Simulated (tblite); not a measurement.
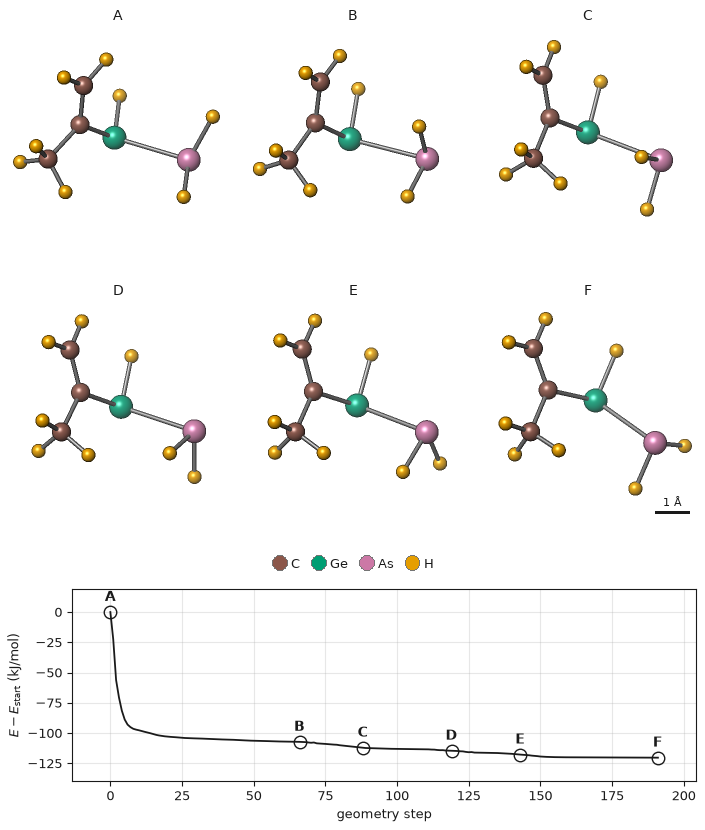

Frames of a relaxation of C3H8AsGe (multiplicity 2), marked on the history of the run. The picture is a ball-and-stick view, seen at a tilt.

Level of theory: tblite 0.8.0, GFN2-xTB geometry optimisation, gas phase. 

### Describe the path.

The largest move after the best rigid fit is that of an H atom, 3.18 Å. By element the largest moves are H 3.18 Å, C 0.75 Å, As 0.71 Å, Ge 0.55 Å. Among the contacts that change: C–Ge 1.928 → 2.003 Å, Ge–H 1.521 → 1.586 Å, As–H 1.554 → 1.505 Å, As–Ge 2.402 → 2.446 Å. Among the angles between lasting bonds that change: H–As–H 112.0° → 89.2°, Ge–As–H 109.1° → 93.4°, Ge–As–H 107.7° → 94.0°. Among other motions, groups turn about C–Ge by about 50°. Over 191 geometry steps the energy falls by 120.3 kJ/mol. The run took 1.1 s on 1 thread of Arm Neoverse V1, on a shared host. From step 0 to 66: an H atom moves most (1.04 Å), energy −107.2 kJ/mol. From step 66 to 88: an H atom moves most (1.09 Å), energy −4.84 kJ/mol. From step 88 to 119: an H atom moves most (0.69 Å), energy −2.51 kJ/mol. From step 119 to 143: an H atom moves most (0.59 Å), energy −3.17 kJ/mol. From step 143 to 191: an H atom moves most (0.84 Å), energy −2.54 kJ/mol.
